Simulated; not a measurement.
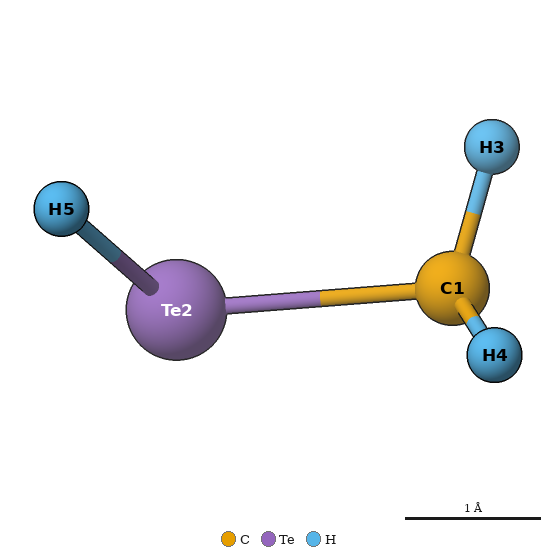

The view is orthographic, and the bar gives the scale. The species has charge −1 and is a spin singlet. The geometry was computed by an optimisation with PBE0-D4/def2-TZVPD. No frequency run is at hand to confirm it as a minimum.

Write Cartesian coordinates in Å in the frame of the picture: x to the right, y up, z towards the viewer, origin at the mean of the atomic positions.

```xyz
5
CH3Te
C    0.87  -0.20  -0.36
Te  -1.18  -0.36  -0.59
H    1.17   0.86  -0.34
H    1.19  -0.70   0.57
H   -2.04   0.39   0.72
```

The PBE0-D4/def2-TZVPD relaxation behind this (5 atoms in its input) took 18 s of wall time on 2 threads of Arm Neoverse V2. The host was shared, so the time is rough. The program was a development build.
